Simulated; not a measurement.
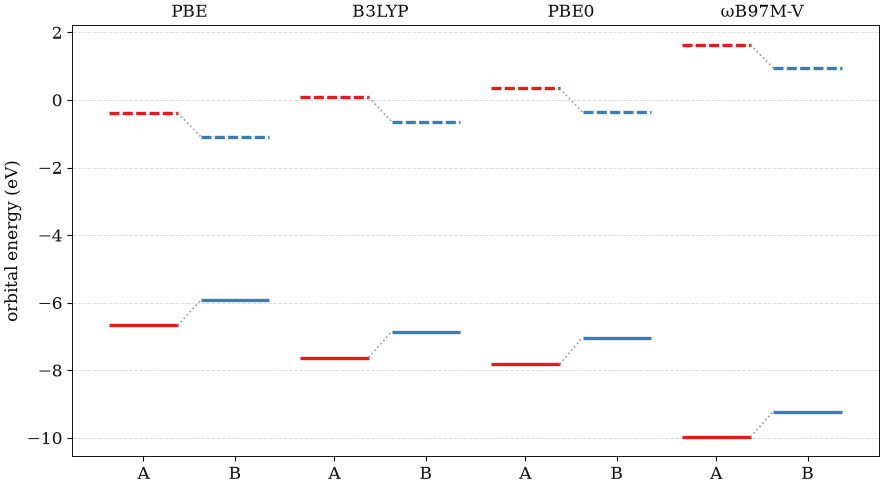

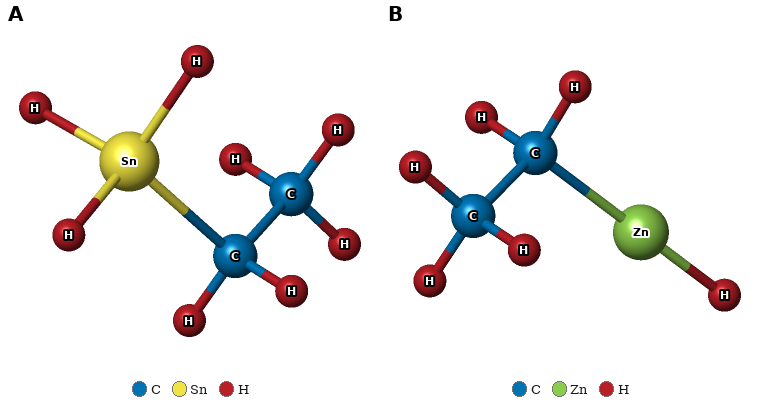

One change: A, C₂H₈Sn (SMILES C[CH2][SnH3]), becomes B, C₂H₆Zn (SMILES C[CH2][ZnH]). SnH₃ on C is replaced by ZnH. HOMO (solid) and LUMO (dashed) computed in def2-TZVPP at PBE0-D4/def2-TZVP geometries, both minima by their frequencies, gas phase. Empty levels above zero depend strongly on the basis.

### What does the change do to HOMO and LUMO?

PBE: the HOMO rises by 0.74 eV, the LUMO falls by 0.70 eV, and the separation goes from 6.28 to 4.84 eV. B3LYP: the HOMO rises by 0.77 eV, the LUMO falls by 0.72 eV, and the separation goes from 7.71 to 6.22 eV. PBE0: the HOMO rises by 0.78 eV, the LUMO falls by 0.70 eV, and the separation goes from 8.16 to 6.68 eV. ωB97M-V: the HOMO rises by 0.75 eV, the LUMO falls by 0.68 eV, and the separation goes from 11.60 to 10.17 eV.

### Do the functionals agree on the effect?

They agree on the direction for both levels; the HOMO shift lies between 0.74 and 0.78 eV and the LUMO shift between −0.72 and −0.68 eV, while the separations themselves differ by up to 5.3 eV between functionals.

Caveats: core potentials past krypton; spin-orbit coupling is left out, and with Sn it can shift these values.
